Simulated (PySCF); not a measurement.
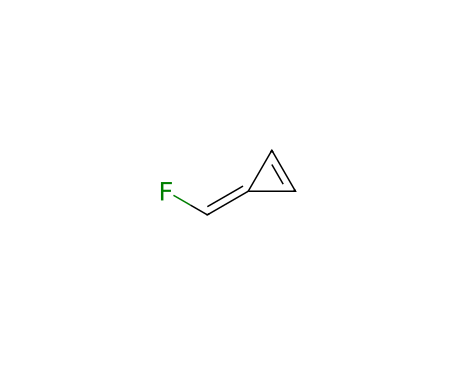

2D structure.

Write the SMILES.

Answer. FC=C1C=C1

What is the molecular formula?

Answer. C4H3F.

An optimisation with PBE0-D3(BJ)/def2-SVP gave a structure of which point group?

Answer. Cs.

The parts below concern this one geometry. Atoms keep their numbers from picture to picture. The geometry was computed by an optimisation with PBE0-D3(BJ)/def2-SVP. No frequency run is at hand to confirm it as a minimum.

## Shape

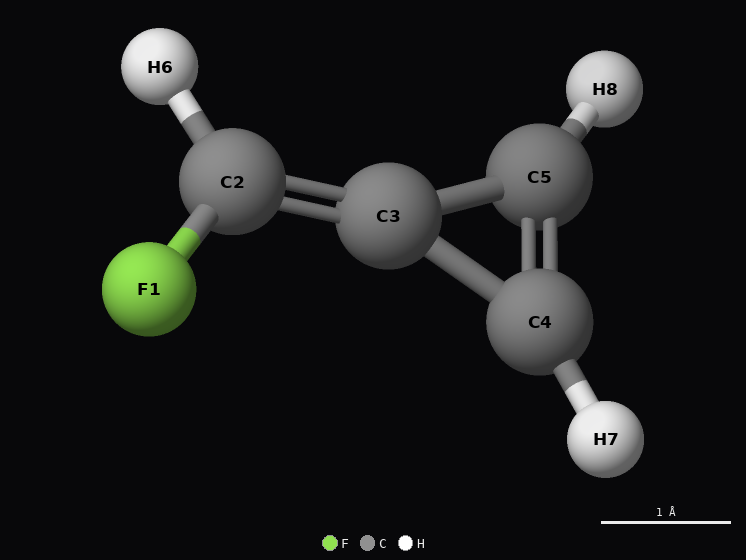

The atoms are numbered. No frequency run is at hand to confirm it as a minimum.

Give these bond angles: F1–C2–C3, F1–C2–H6, C3–C2–H6, C2–C3–C4, C2–C3–C5, C4–C3–C5, C3–C4–C5, C3–C4–H7, C5–C4–H7, C3–C5–C4, C3–C5–H8, C4–C5–H8.

```
   angle  degrees
F1–C2–C3    121.8
F1–C2–H6    113.9
C3–C2–H6    124.4
C2–C3–C4    152.9
C2–C3–C5    152.8
C4–C3–C5     54.3
C3–C4–C5     62.8
C3–C4–H7    148.1
C5–C4–H7    149.2
C3–C5–C4     62.9
C3–C5–H8    148.1
C4–C5–H8    149.0
```

## Spin–spin coupling

No frequency run is at hand to confirm it as a minimum. Properties computed with B3LYP/def2-TZVP indirect spin-spin coupling, non-relativistic, gas phase (PySCF 2.14.0). Isotopes: 13C, 19F, 1H.

Give the spin–spin coupling constants of these pairs, with the number of bonds between them: C2/C3, C3/C4, C4/H7, F1/C3, F1/C5, F1/C4, C5/H6.

| pair | bonds apart | J (Hz) |
| --- | --- | --- |
| C2, C3 | 1 | 146.3 |
| C3, C4 | 1 | 19.0 |
| C4, H7 | 1 | 234.7 |
| F1, C3 | 2 | 16.9 |
| F1, C5 | 3 | 6.7 |
| F1, C4 | 3 | 16.3 |
| C5, H6 | 3 | 1.6 |

Density functionals are unreliable for couplings to fluorine, so those rows may be far off.

## Charges

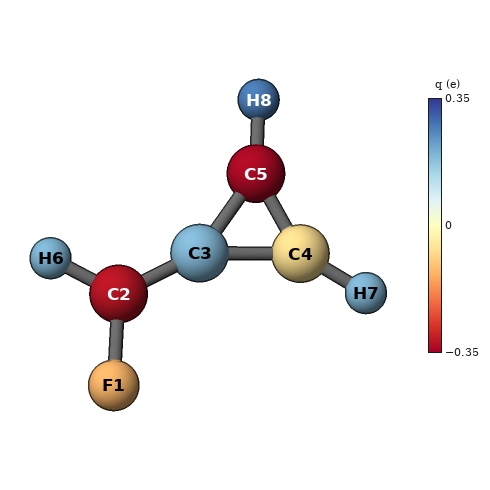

Atoms are coloured by their ESP-fitted charges. No frequency run is at hand to confirm it as a minimum. Level of theory: PBE0/6-311+G(2d,p), gas phase (PySCF 2.14.0).

Give the ESP-fitted charges atom by atom.

| atom | value (e) |
| --- | --- |
| F1 | −0.12 |
| C2 | −0.32 |
| C3 | 0.19 |
| C4 | −0.07 |
| C5 | −0.33 |
| H6 | 0.19 |
| H7 | 0.19 |
| H8 | 0.27 |

## NMR shielding

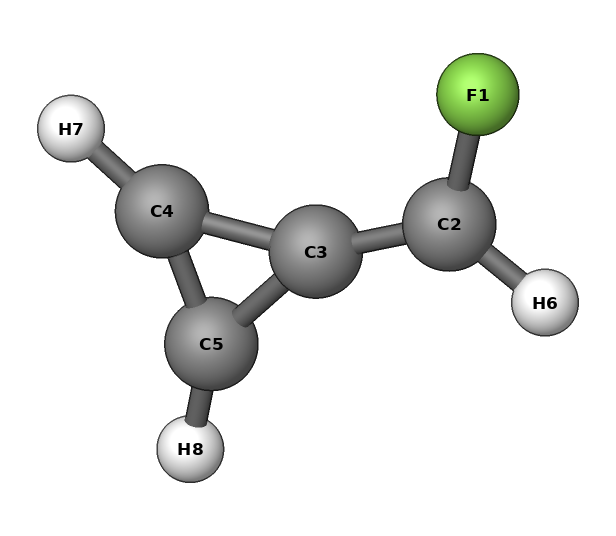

No frequency run is at hand to confirm it as a minimum. Properties computed with GIAO PBE0/6-311+G(2d,p) NMR shielding, non-relativistic, gas phase (PySCF 2.14.0). Principal shieldings σ11 ≤ σ22 ≤ σ33, span Ω = σ33 − σ11, skew κ = 3(σiso − σ22)/Ω.

Give the shielding tensors of the C atoms.

| atom | σ11 | σ22 | σ33 | σiso | Ω | κ |
| --- | --- | --- | --- | --- | --- | --- |
| C2 | 13.5 | 85.7 | 91.0 | 63.4 | 77.5 | −0.86 |
| C3 | −17.7 | 58.6 | 212.4 | 84.4 | 230.1 | 0.34 |
| C4 | −68.6 | 35.7 | 190.5 | 52.6 | 259.1 | 0.19 |
| C5 | −68.2 | 57.5 | 187.5 | 59.0 | 255.7 | 0.02 |

Shieldings and span in ppm.

Wall time of the runs with 8 atoms in the input: PBE0/6-311+G(2d,p) NMR shielding, 8.7 s; PBE0-D3(BJ)/def2-SVP geometry optimisation, 18 s; B3LYP/def2-TZVP indirect spin-spin coupling, 18 s. They ran on one thread of Arm Neoverse V1. This isn't a like-for-like benchmark. The hosts were shared with other jobs, which can slow a run.
